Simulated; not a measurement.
**GeH4O···H2: density, localisation and related maps**

Input file:

```
crystal:
  periodic: [false, false, false]
  atoms:
    - {symbol: Ge, position_ang: [-0.319764, 0.283151, -1.113099]}
    - {symbol: O, position_ang: [0.586221, -0.792226, -0.013961]}
    - {symbol: H, position_ang: [0.266145, 1.706569, -1.051831]}
    - {symbol: H, position_ang: [-1.754377, 0.242293, -0.581852]}
    - {symbol: H, position_ang: [-0.233821, -0.254967, -2.554060]}
    - {symbol: H, position_ang: [0.064193, -0.289092, 2.431033]}
    - {symbol: H, position_ang: [-0.128101, -0.052374, 3.114316]}
    - {symbol: H, position_ang: [1.519405, -0.843354, -0.230447]}
basis:
  gaussian: {orbitals: def2-TZVPP}
hamiltonian: {xc: pbe0, dispersion: d4}
output: {orbitals: {seedname: orbitals}}
```

Run with:

```sh
dft run in.yaml --threads 2 --pin off --events-out ev --progress --plain --max-ram 4352MiB
```

The reactant side of a reaction path; geometry: PBE0-D4/def2-TZVP.

Method: RKS PBE0-D4/def2-TZVPP.

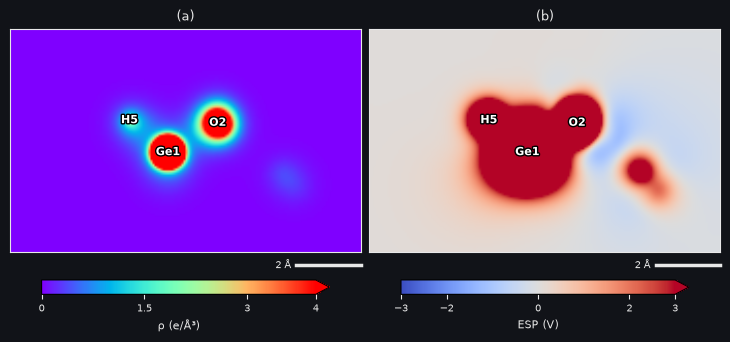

Figure 1. (a) electron density; (b) electrostatic potential on the plane of atoms O2, Ge1 and H5.

Question: What do the fields say about this system?

Answer:
- The plane passes through Ge, O and H nuclei.
- Ge–O (1.78 Å): the density is about 0.98 e/Å³ at the midpoint.
- Ge–H (1.54 Å): the density is about 1.1 e/Å³ at the midpoint.
- Outside the dense part of the complex the potential is most negative (−1.2 V) near O2.

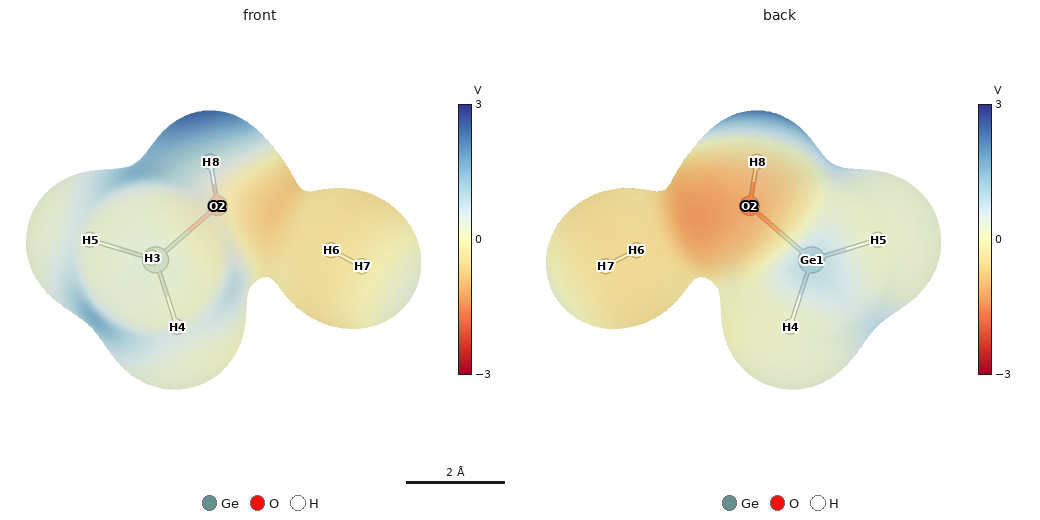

Figure 2. The molecular electrostatic potential painted on the density surface at 0.002 e/bohr³, seen from the front and from behind; the colour scale runs from red (negative) to blue (positive).

Question: Which sites attract a positive test charge, and which a negative one?

Answer: A positive charge is drawn to the negative regions and a negative charge to the positive ones. The most negative region (about −1.4 V) lies over O2, the most positive (about +2.4 V) over H8. O2 is a likely acceptor of a hydrogen bond.

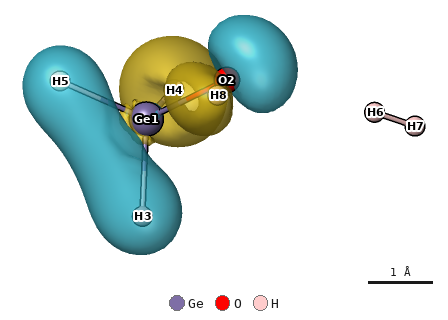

Figure 3. The HOMO−1 at ±0.15 Å⁻³ᐟ² (yellow and cyan are the two phases), seen from one side.

Question: Where does this orbital lie, and at what energy?

Answer: It lies mainly on O2 (about 30 %), Ge1 (about 30 %), H4 (about 15 %), H3 (about 10 %) and H5 (about 10 %). Its energy is −9.37 eV.

Timing: the PBE0-D4/def2-TZVPP run behind this (8 atoms in its input) took 1.8 s (wall time) on 2 threads of Arm Neoverse V2. The host was shared, and the program was a development build.
